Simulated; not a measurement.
In doubt: masses and optical values from hybrid runs of this build are listed as unsure (in some of the runs), which bears on the screening that GW takes from such a start.

System: Ge3H (hydrogen-terminated (111) film, 6 layers).

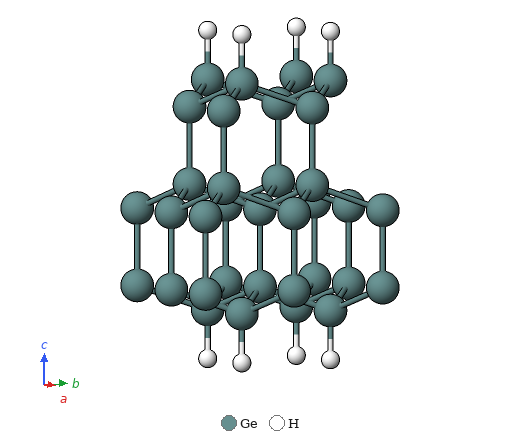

The structure (germanium teal, hydrogen white). 2×2×1 cells are drawn. Some periodic images of atoms are drawn too.

The cell holds 8 atoms: 6 Ge and 2 H. Cell: a = 4.001 Å, b = 4.001 Å, c = 43.900 Å, α = 90.0°, β = 90.0°, γ = 120.0°. It derives from Ge. Vacuum lies along c.

```xyz
8
Lattice="4.0008 0.0000 0.0000 -2.0004 3.4648 0.0000 0.0000 0.0000 43.9000" Properties=species:S:1:pos:R:3
Ge    0.0000    2.3099   18.3167
Ge    0.0000    0.0000   19.0983
Ge    0.0000    0.0000   21.5412
Ge    2.0004    1.1549   22.3588
Ge    2.0004    1.1549   24.8017
Ge    0.0000    2.3099   25.5833
H     0.0000    2.3099   16.7641
H     0.0000    2.3099   27.1359
```

The structure was relaxed with PBEsol (ions only). The runs that relaxed it are not among those shown.

Gaps computed with an electronic-structure code without a self-energy: HSE06 1.19 eV.

**Question.** Estimate the G0W0@HSE06 gap with 6×6×1 mesh, 417 empty bands, screening to 45 eV, PAW set soft_1 files.

About 1.62 eV: on its mesh the run moves the gap from 1.19 eV by +0.42 eV. Bands and cutoff are finite, so the gap is not at the basis limit. The miss can reach some tenths of an eV and take either sign; the mesh is an error of its own. In a film the band edges may be surface states, so its gap need not approach the bulk's. At these cutoffs the gaps of films stand short of the band limit, often by tenths of an eV, while the trend with thickness is less touched. In a film the band edges may be surface states, so its gap need not approach the bulk's. At these cutoffs the gaps of films stand short of the band limit, often by tenths of an eV, while the trend with thickness is less touched. The mesh in the plane is coarse for a sheet; gap and any exciton binding can still move on denser ones. The many-body steps are scalar-relativistic: spin-orbit coupling is not in them.

Run times and hardware (HSE06, Ge3H, 8 atoms, k-mesh 6×6×1, cutoff 420 eV), all on 1 × NVIDIA H100 80GB HBM3 (shared by up to 6 runs) with 3 threads of AMD EPYC 7R13 (Zen 3), shared host:

| run | empty bands | screening cutoff | frequencies | wall time |
| --- | --- | --- | --- | --- |
| SCF and bands | – | – | – | 53 s |
| G0W0 | 417 | 45 eV | contour deformation | 2.2 min |

[Paths, hosts, dates, memory and timing lines, banners, echoed tables and standing remarks are left out of the program output.]

[Logs are printed without paths, hosts, clocks, repeated set-up lines and the standing remarks that a program may print on its own settings, such as how far it seeks lower states.]

[Runs of the session that timed out or met a known fault of the program may be left out.]

[Cells called generated may have been cut or substituted from an entry of the Crystallography Open Database or the Materials Project.]

[Hosts, paths, dates, database ids (printed as entryN), source tags and the programs' standing remarks are cut or masked in the printed files.]
